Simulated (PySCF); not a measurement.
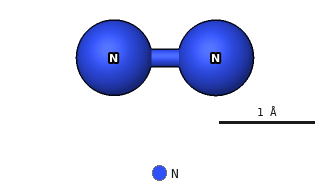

Fig. 1: The input geometry (ball-and-stick view, seen on its broad side). Bond lengths as drawn: N–N 1.07 Å.

**Run report: N$_{2}$ (charge +1), geometry relaxation**

N$_{2}$, charge +1, multiplicity 2, computed with BP86/def2-SVP, UKS (PySCF 2.14.0).

The atoms were displaced at random from an optimised geometry. The geometry is that of the parent species in another charge or spin state.

### The program's output
```
#|     Arguments passed to driver run_optimizer():      |#
customengine              <pyscf.geomopt.geometric_solver.PySCFEngine object>
maxiter                   80
----------------------------------------------------------
Custom engine selected.
Bonds will be generated from interatomic distances less than 1.20 times sum of covalent radii
6 internal coordinates being used (instead of 6 Cartesians)
Internal coordinate system (atoms numbered from 1):
Distance 1-2
Translation-X 1-2
Translation-Y 1-2
Translation-Z 1-2
Rotation-A 1-2
Rotation-B 1-2
Rotation-C 1-2
<class 'geometric.internal.Distance'> : 1
<class 'geometric.internal.TranslationX'> : 1
<class 'geometric.internal.TranslationY'> : 1
<class 'geometric.internal.TranslationZ'> : 1
<class 'geometric.internal.RotationA'> : 1
<class 'geometric.internal.RotationB'> : 1
<class 'geometric.internal.RotationC'> : 1
> ===== Optimization Info: ====
> Job type: Energy minimization
> Maximum number of optimization cycles: 80
> Initial / maximum trust radius (Angstrom): 0.100 / 0.300
> Convergence Criteria:
> Will converge when all 5 criteria are reached:
>  |Delta-E| < 1.00e-06
>  RMS-Grad  < 3.00e-04
>  Max-Grad  < 4.50e-04
>  RMS-Disp  < 1.20e-03
>  Max-Disp  < 1.80e-03
> === End Optimization Info ===

Geometry optimization cycle 1
Cartesian coordinates (Angstrom)
 Atom        New coordinates             dX        dY        dZ
   N   0.485522  -0.135833   0.237029    0.000000  0.000000  0.000000
   N  -0.431786   0.171882  -0.222140    0.000000  0.000000  0.000000

WARN: Mole.unit (angstrom) is changed to Bohr

WARN: HOMO -0.389280783474722 >= LUMO -0.389280783474722

converged SCF energy = -108.866708497118  <S^2> = 0.75182393  2S+1 = 2.0018231
--------------- SecondOrderUKS_Scanner gradients ---------------
         x                y                z
0 N    -0.1447848919     0.0485680272    -0.0724768697
1 N     0.1447848919    -0.0485680272     0.0724768697
----------------------------------------------
cycle 1: E = -108.866708497  dE = -108.867  norm(grad) = 0.239058
Step    0 : Gradient = 1.690e-01/1.690e-01 (rms/max) Energy = -108.8667084971
Hessian Eigenvalues: 5.00000e-02 5.00000e-02 5.00000e-02 ... 5.00000e-02 5.00000e-02 2.09542e+00

Geometry optimization cycle 2
Cartesian coordinates (Angstrom)
 Atom        New coordinates             dX        dY        dZ
   N   0.503780  -0.141941   0.246244    0.018258 -0.006108  0.009215
   N  -0.450044   0.177990  -0.231355   -0.018258  0.006108 -0.009215
converged SCF energy = -108.874370611816  <S^2> = 0.75205727  2S+1 = 2.0020562
--------------- SecondOrderUKS_Scanner gradients ---------------
         x                y                z
0 N    -0.0239466958     0.0080322898    -0.0119928187
1 N     0.0239466958    -0.0080322898     0.0119928187
----------------------------------------------
cycle 2: E = -108.874370612  dE = -0.00766211  norm(grad) = 0.0395421
Step    1 : Displace = 2.134e-02/2.134e-02 (rms/max) Trust = 1.000e-01 (=) Grad = 2.796e-02/2.796e-02 (rms/max) E (change) = -108.8743706118 (-7.662e-03) Quality = 1.124
Hessian Eigenvalues: 5.00000e-02 5.00000e-02 5.00000e-02 ... 5.00000e-02 5.00000e-02 1.74882e+00

Geometry optimization cycle 3
Cartesian coordinates (Angstrom)
 Atom        New coordinates             dX        dY        dZ
   N   0.507378  -0.143151   0.248112    0.003598 -0.001210  0.001868
   N  -0.453642   0.179200  -0.233223   -0.003598  0.001210 -0.001868
converged SCF energy = -108.874630137234  <S^2> = 0.75210733  2S+1 = 2.0021062
--------------- SecondOrderUKS_Scanner gradients ---------------
         x                y                z
0 N    -0.0040646125     0.0013635227    -0.0020378262
1 N     0.0040646125    -0.0013635227     0.0020378262
----------------------------------------------
cycle 3: E = -108.874630137  dE = -0.000259525  norm(grad) = 0.00671312
Step    2 : Displace = 4.230e-03/4.230e-03 (rms/max) Trust = 1.414e-01 (+) Grad = 4.747e-03/4.747e-03 (rms/max) E (change) = -108.8746301372 (-2.595e-04) Quality = 1.161
Hessian Eigenvalues: 4.99999e-02 5.00000e-02 5.00000e-02 ... 5.00000e-02 5.00000e-02 1.45192e+00

Geometry optimization cycle 4
Cartesian coordinates (Angstrom)
 Atom        New coordinates             dX        dY        dZ
   N   0.508094  -0.143396   0.248536    0.000716 -0.000245  0.000423
   N  -0.454358   0.179445  -0.233647   -0.000716  0.000245 -0.000423
converged SCF energy = -108.874638384314  <S^2> = 0.7521177  2S+1 = 2.0021166
--------------- SecondOrderUKS_Scanner gradients ---------------
         x                y                z
0 N    -0.0001477017     0.0000497498    -0.0000759957
1 N     0.0001477017    -0.0000497498     0.0000759957
----------------------------------------------
cycle 4: E = -108.874638384  dE = -8.24708e-06  norm(grad) = 0.000245219
Step    3 : Displace = 8.650e-04/8.650e-04 (rms/max) Trust = 2.000e-01 (+) Grad = 1.734e-04/1.734e-04 (rms/max) E (change) = -108.8746383843 (-8.247e-06) Quality = 1.063
Hessian Eigenvalues: 4.99973e-02 5.00000e-02 5.00000e-02 ... 5.00000e-02 5.00000e-02 1.39892e+00

Geometry optimization cycle 5
Cartesian coordinates (Angstrom)
 Atom        New coordinates             dX        dY        dZ
   N   0.508101  -0.143404   0.248593    0.000007 -0.000008  0.000057
   N  -0.454365   0.179453  -0.233704   -0.000007  0.000008 -0.000057
converged SCF energy = -108.874638392644  <S^2> = 0.75211808  2S+1 = 2.002117
--------------- SecondOrderUKS_Scanner gradients ---------------
         x                y                z
0 N    -0.0000008555     0.0000004448    -0.0000019840
1 N     0.0000008555    -0.0000004448     0.0000019840
----------------------------------------------
cycle 5: E = -108.874638393  dE = -8.32964e-09  norm(grad) = 3.11964e-06
```

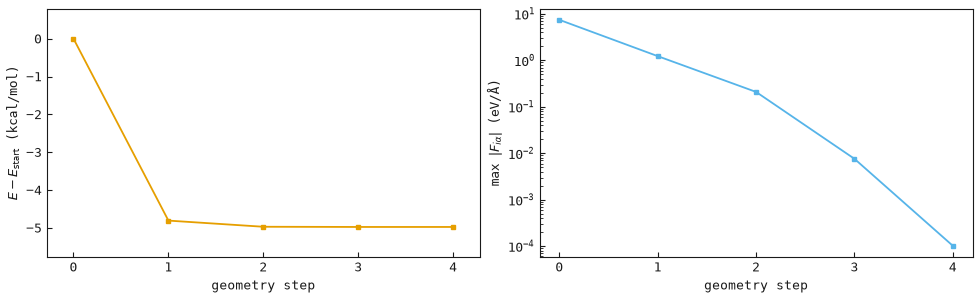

Fig. 2: Progress of the relaxation, step by step (steps are counted from 0).

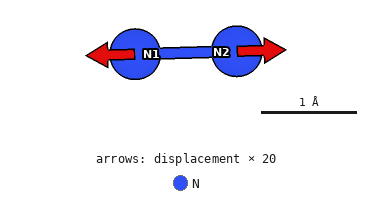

Fig. 3: The starting structure with the displacements as red arrows, magnified 20 times (ball-and-stick view, seen at a tilt). The two geometries are laid on each other by the best rigid fit. The largest moves after the best rigid fit, 0.026 Å, are those of N1 and N2. Among the contacts that change: N1–N2 1.071 → 1.124 Å. Over 4 geometry steps the energy falls by 4.98 kcal/mol. The largest force component goes from 7.4 to 0.0001 eV/Å. (Atoms are counted from 1 in the order of the input.)

```
Step    4 : Displace = 3.282e-05/3.282e-05 (rms/max) Trust = 2.828e-01 (+) Grad = 2.206e-06/2.206e-06 (rms/max) E (change) = -108.8746383926 (-8.330e-09) Quality = 0.763
Hessian Eigenvalues: 4.99973e-02 5.00000e-02 5.00000e-02 ... 5.00000e-02 5.00000e-02 1.39892e+00
Converged! =D

converged: True
N           0.50810129       -0.14340382        0.24859265
N          -0.45436529        0.17945282       -0.23370365

WARN: HOMO -0.376593406949163 >= LUMO -0.376593406949163

converged SCF energy = -108.874638392649  <S^2> = 0.75211809  2S+1 = 2.002117
E(BP86) = -108.874638393
frequencies (1/cm) [2289.3]
temperature 298.1500 [K]
pressure 101325.00 [Pa]
Rotational constants [GHz] inf 57.12603 57.12603
Symmetry number 2
Zero-point energy (ZPE) 0.00522 [Eh]   13693.294 [J/mol]
                           tot       elec      trans        rot        vib
Entropy [J/mol/K]       197.613      5.763    150.310     41.538      0.002
Cv [J/mol/K]             20.802      0.000     12.472      8.314      0.016
Cp [J/mol/K]             29.117      0.000     20.786      8.314      0.016
Internal energy [J/mol]                      3718.434   2478.956  13693.730
Internal energy [Eh]   -108.86706  -108.87464
Enthalpy [J/mol]                             6197.391   2478.956  13693.730
Enthalpy [Eh]          -108.86612
Gibbs free energy [J/mol]                  -38617.619  -9905.664  13693.255
Gibbs free energy [Eh] -108.88856
```

### Trajectory as extended XYZ (Å, eV, eV/Å), 5 frames, from step=0 to step=4
```
2
Properties=species:S:1:pos:R:3:forces:R:3 step=0 energy=-2962.41405
N     0.4855   -0.1358    0.2370    7.4451  -2.4975   3.7269
N    -0.4318    0.1719   -0.2221   -7.4451   2.4975  -3.7269
2
Properties=species:S:1:pos:R:3:forces:R:3 step=1 energy=-2962.62255
N     0.5038   -0.1419    0.2462    1.2314  -0.4130   0.6167
N    -0.4500    0.1780   -0.2314   -1.2314   0.4130  -0.6167
2
Properties=species:S:1:pos:R:3:forces:R:3 step=2 energy=-2962.62961
N     0.5074   -0.1432    0.2481    0.2090  -0.0701   0.1048
N    -0.4536    0.1792   -0.2332   -0.2090   0.0701  -0.1048
2
Properties=species:S:1:pos:R:3:forces:R:3 step=3 energy=-2962.62984
N     0.5081   -0.1434    0.2485    0.0076  -0.0026   0.0039
N    -0.4544    0.1794   -0.2336   -0.0076   0.0026  -0.0039
2
Properties=species:S:1:pos:R:3:forces:R:3 step=4 energy=-2962.62984
N     0.5081   -0.1434    0.2486    0.0000   0.0000   0.0001
N    -0.4544    0.1795   -0.2337    0.0000   0.0000  -0.0001
```

This output came from the following input.

### The input (input.py)
```python
import numpy
from pyscf import gto, dft, symm
from pyscf.hessian import thermo
from pyscf.geomopt.geometric_solver import kernel as optimise

system = gto.M(
    atom='geometry.xyz',
    spin=1,
    basis='def2-svp',
    charge=1,
    verbose=3,
    max_memory=1860,
)

mf = dft.UKS(system)
mf.xc = 'bp86'
mf.conv_tol = 1e-10
mf.grids.level = 4
mf = mf.newton()
converged, mol_eq = optimise(mf, maxsteps=80)
print('converged:', converged)
print(mol_eq.tostring())

mf.reset(mol_eq)
system = mol_eq
mf.kernel()
e_final = mf.e_tot
print('E(%s) = %.9f' % ('BP86', e_final))
hess = mf.Hessian().kernel()
modes = thermo.harmonic_analysis(system, hess)
print('frequencies (1/cm)', numpy.round(modes['freq_wavenumber'], 1))
symm.geom.TOLERANCE = 1e-3  # for the symmetry number
th = thermo.thermo(mf, modes['freq_au'], 298.15, 101325)
thermo.dump_thermo(system, th)
```

### File geometry.xyz
```
2
N2
N      0.485522    -0.135833     0.237029
N     -0.431786     0.171882    -0.222140
```

Command:
```bash
OMP_NUM_THREADS=1 python input.py
```

### Results in brief

- outcome: converged
- total energy: −108.874638 hartree
- basis functions: 28
- ⟨S²⟩: 0.752
- zero-point energy: 0.005216 hartree
- wavenumbers, lowest and highest: 2289 cm⁻¹
- hardware: 1 thread of AMD EPYC (Zen 3), 16 GiB of memory available, shared host
- wall time: 13 s
- peak memory: 0.52 GiB

### Remarks

Also noted for this run: dipole of an ion depends on the origin.
